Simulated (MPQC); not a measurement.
# SiHClO (SMILES O[Si]Cl) at 6 levels

Aim: a comparison of 6 runs (HF/3-21G, HF/6-31G, HF/def2-SVP, B3LYP/6-31G*, PBE/pcseg-1, PBE0/def2-SVP) of SiHClO. 

Program for the calculation: MPQC 2.3.1.

1 further run of the same task is left out (set aside as unsound or not needed).

## 1. The structure to begin with

SiHClO has 4 atoms, charge 0, and is taken as a singlet. SMILES: `O[Si]Cl`. The shape is that of a PBE0-D4/def2-TZVP optimisation.

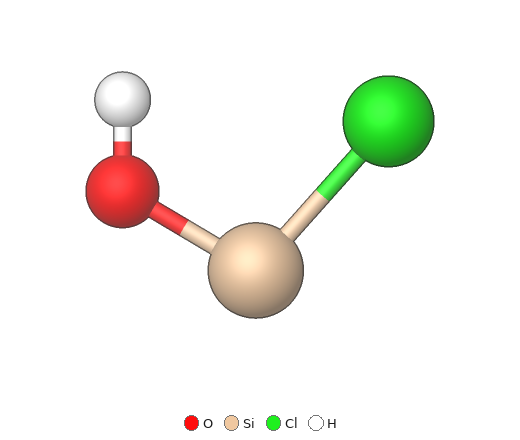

The structure, seen from a chosen angle (oxygen red, silicon light orange, chlorine green, hydrogen white).

## 2. Energy and gradient at HF/3-21G (run 1)

input.in

```
% ClHOSi
molecule<Molecule>: (
    symmetry = c1
    unit = angstrom
    { atoms geometry } = {
        O  [ -0.911800       0.450200      -0.308700 ]
        Si [ -0.434200      -0.789700       0.647000 ]
        Cl [ 1.662300      -0.701000       0.421400 ]
        H  [ -0.260800       0.980400      -0.780000 ]
    }
)
basis<GaussianBasisSet>: (
    name = "3-21G"
    molecule = $:molecule
    basisdir = "."
    puream = yes
)
mpqc: (
    checkpoint = no
    savestate = no
    restart = no
    do_energy = yes
    do_gradient = yes
    optimize = no
    mole<CLHF>: (
        molecule = $:molecule
        basis = $:basis
        total_charge = 0
        memory = 1000000000
        print_evals = yes
        print_npa = yes
        maxiter = 120
        value_accuracy = 1e-08
        guess_wavefunction<ExtendedHuckelWfn>: (
            molecule = $:molecule
            total_charge = 0
            multiplicity = 1
            basis<GaussianBasisSet>: (
                name = "STO-3G"
                molecule = $:molecule
            )
        )
    )
)
```

The basis set 3-21G is read from a file made from the Basis Set Exchange's data (not shown).

Started as:

```bash
mpqc input.in > input.out
```

The program printed:

```text
MPQC: Massively Parallel Quantum Chemistry
[...]
  CLSCF::init: total charge = 0
[...]
  nbasis = 37
[...]
  iter     1 energy = -786.1976911782 delta = 2.84020e-01
[...]
  LUMO is    21   A =   0.032684
  total scf energy = -819.7925542455
[...]
Value of the MolecularEnergy: -819.7925542455
  Gradient of the MolecularEnergy:
      1   -0.0102591377
      2   -0.0075348545
      3    0.0067616488
      4    0.0484650690
      5    0.0232106220
      6   -0.0221150210
      7   -0.0436284448
      8   -0.0040935088
      9    0.0064876493
     10    0.0054225135
     11   -0.0115822587
     12    0.0088657229
[...]
      symmetry = c1
[...]
```

Run time: 0.78 s. Hardware: 1 thread of Arm Neoverse V1, shared host.

## 3. Energy and gradient at HF/6-31G (run 2)

Edit input.in of step 2 so:

```diff
@@ -1,10 +1,10 @@
-% ClHOSi
+% emacs should use -*- KeyVal -*- mode
 molecule<Molecule>: (
     symmetry = c1
-    unit = angstrom
+    unit = bohr
     { atoms geometry } = {
-        O  [ -0.911800       0.450200      -0.308700 ]
-        Si [ -0.434200      -0.789700       0.647000 ]
-        Cl [ 1.662300      -0.701000       0.421400 ]
-        H  [ -0.260800       0.980400      -0.780000 ]
+        O  [ -1.72305228     0.85075470    -0.58335845 ]
+        Si [ -0.82051908    -1.49231672     1.22265280 ]
+        Cl [ 3.14129174    -1.32469801     0.79633059 ]
+        H  [ -0.49284057     1.85268749    -1.47398638 ]
     }
@@ -12,3 +12,3 @@
 basis<GaussianBasisSet>: (
-    name = "3-21G"
+    name = "6-31G"
     molecule = $:molecule
```

The basis set 6-31G is read from a file made from the Basis Set Exchange's data (not shown).

Started as:

```bash
mpqc -o input.out input.in
```

The program printed:

```text
MPQC: Massively Parallel Quantum Chemistry
[...]
  CLSCF::init: total charge = 0
[...]
  nbasis = 37
[...]
  iter     1 energy = -789.7844747437 delta = 3.02252e-01
[...]
  LUMO is    21   A =   0.022944
  total scf energy = -823.8132924104
[...]
Value of the MolecularEnergy: -823.8132924104
  Gradient of the MolecularEnergy:
      1   -0.0190298369
      2   -0.0338722654
      3    0.0284482547
      4    0.0440000980
      5    0.0437709046
      6   -0.0382164498
      7   -0.0439953722
      8   -0.0043066425
      9    0.0066852571
     10    0.0190251111
     11   -0.0055919967
     12    0.0030829379
[...]
      symmetry = c1
[...]
```

It took 2 s on 1 thread of Arm Neoverse V1, shared host.

Runs 3 to 5 aren't shown in full; the table further down has their settings and results.

## 4. Energy and forces at PBE0/def2-SVP (run 6)

run.in

```
molecule<Molecule>: (
   symmetry = c1
   unit = bohr
   { atoms geometry } = {
      O  [ -1.72305228   0.85075470  -0.58335845 ]
      Si [ -0.82051908  -1.49231672   1.22265280 ]
      Cl [ 3.14129174  -1.32469801   0.79633059 ]
      H  [ -0.49284057   1.85268749  -1.47398638 ]
   }
)
basis<GaussianBasisSet>: (
   name = "def2-SVP"
   molecule = $:molecule
   basisdir = "."
   puream = yes
)
mpqc: (
   checkpoint = no
   savestate = no
   restart = no
   do_energy = yes
   do_gradient = yes
   optimize = no
   mole<CLKS>: (
      molecule = $:molecule
      basis = $:basis
      total_charge = 0
      memory = 1000000000
      print_evals = yes
      print_npa = yes
      maxiter = 120
      value_accuracy = 1e-08
      functional<SumDenFunctional>: (
         a0 = 0.25
         coefs = [ 0.75 1 ]
         funcs: [ <PBEXFunctional>: () <PBECFunctional>: () ]
      )
      integrator<RadialAngularIntegrator>: ( grid = xfine )
      guess_wavefunction<ExtendedHuckelWfn>: (
         molecule = $:molecule
         total_charge = 0
         multiplicity = 1
         basis<GaussianBasisSet>: (
            name = "STO-3G"
            molecule = $:molecule
         )
      )
   )
)
```

The basis set def2-SVP is read from a file made from the Basis Set Exchange's data (not shown).

Started as:

```bash
mpqc run.in > run.out
```

The program printed:

```text
MPQC: Massively Parallel Quantum Chemistry
[...]
  CLSCF::init: total charge = 0
[...]
  nbasis = 55
[...]
  Integrated electron density error = 0.001349280430
  iter     1 energy = -791.6581799064 delta = 1.95894e-01
  Integrated electron density error = 0.001221299863
  iter     2 energy = -821.9144040763 delta = 1.28330e-01
[...]
  Integrated electron density error = -0.000001224200
  iter    13 energy = -824.9297780104 delta = 4.46891e-07
  Integrated electron density error = -0.000001224199
  iter    14 energy = -824.9297780104 delta = 1.00484e-07
  Integrated electron density error = -0.000001224199
  iter    15 energy = -824.9297780104 delta = 3.57205e-08
[...]
  LUMO is    21   A =  -0.068338
  total scf energy = -824.9297780104
[...]
  Integrated electron density error = -0.000001226922
  Total Gradient:
[...]
Value of the MolecularEnergy: -824.9297780104
  Gradient of the MolecularEnergy:
      1    0.0043844316
      2   -0.0068809334
      3    0.0051653315
      4    0.0014752451
      5    0.0102024197
      6   -0.0082593812
      7   -0.0036641124
      8   -0.0007635912
      9    0.0008781722
     10   -0.0021955643
     11   -0.0025578951
     12    0.0022158775
[...]
        symmetry = c1
[...]
```

Wall time 19 s (1 thread of Arm Neoverse V1, shared host); peak memory 0.15 GiB.

## 5. The series

```csv
run,level,starting guess,integration grid,energy (Eh),HOMO energy (eV),LUMO energy (eV),HOMO–LUMO gap (eV),wall time
1,HF/3-21G,huckel STO-3G,–,-819.792554,-10.32,0.89,11.21,0.78 s
2,HF/6-31G,huckel STO-3G,–,-823.813292,-10.47,0.62,11.09,2 s
3,HF/def2-SVP,MINI (Huzinaga),–,-823.643322,-10.00,1.36,11.36,2.9 s
4,B3LYP/6-31G* (spherical functions),MINI (Huzinaga),xfine,-825.566765,-7.40,-2.12,5.28,19 s
5,PBE/pcseg-1,STO-3G,xfine,-825.127725,-6.61,-2.93,3.68,22 s
6,PBE0/def2-SVP,huckel STO-3G,xfine,-824.929778,-7.49,-1.86,5.63,19 s
```

## 6. Outcome

```
                       quantity          value
            run 6: total energy  -824.92978 Eh
             run 6: HOMO energy       -7.49 eV
             run 6: LUMO energy       -1.86 eV
           run 6: HOMO–LUMO gap        5.63 eV
run 6: largest force on an atom     0.679 eV/Å
```

What this shows: The HOMO–LUMO gap runs from 3.68 eV (PBE/pcseg-1) to 11.36 eV (HF/def2-SVP). The two ends differ in method and basis. Totals of different functionals can't be ranked against each other. All runs together took 65 s, the longest 22 s.
